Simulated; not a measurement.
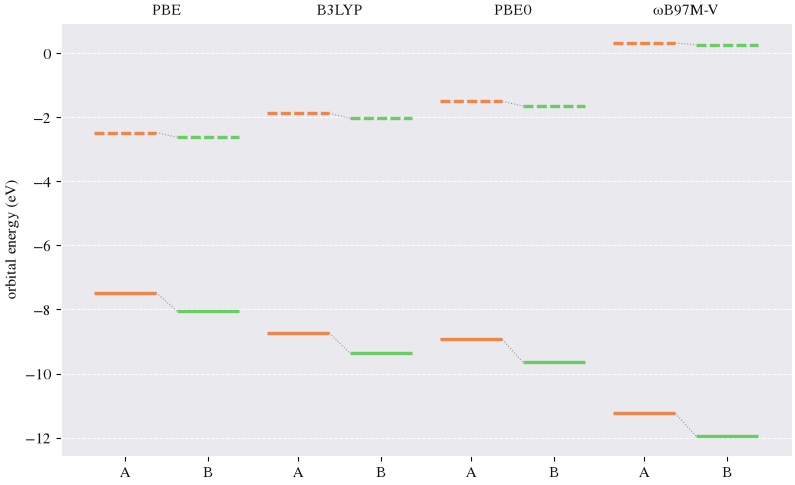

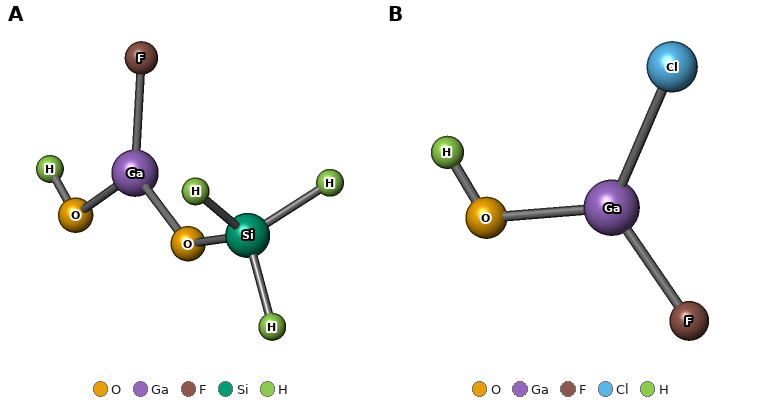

One change: A, GaSiH₄O₂F (SMILES [OH][Ga]([F])[O][SiH3]), becomes B, GaHOClF (SMILES [OH][Ga]([F])[Cl]). SiH₃O (bound through O) on Ga is replaced by Cl. HOMO (solid) and LUMO (dashed) computed in def2-TZVPP at PBE0-D4/def2-TZVP geometries, both minima by their frequencies, gas phase. Empty levels above zero depend strongly on the basis.

Q: What does the change do to HOMO and LUMO?

A: PBE: the HOMO falls by 0.58 eV, the LUMO falls by 0.15 eV, and the separation goes from 5.00 to 5.43 eV. B3LYP: the HOMO falls by 0.63 eV, the LUMO falls by 0.16 eV, and the separation goes from 6.86 to 7.34 eV. PBE0: the HOMO falls by 0.72 eV, the LUMO falls by 0.15 eV, and the separation goes from 7.44 to 8.01 eV. ωB97M-V: the HOMO falls by 0.71 eV, the LUMO falls by 0.05 eV, and the separation goes from 11.57 to 12.22 eV.

Q: Do the functionals agree on the effect?

A: They agree on the direction for both levels; the HOMO shift lies between −0.72 and −0.58 eV and the LUMO shift between −0.16 and −0.05 eV, while the separations themselves differ by up to 6.8 eV between functionals.

Note: one conformer of each flexible molecule.
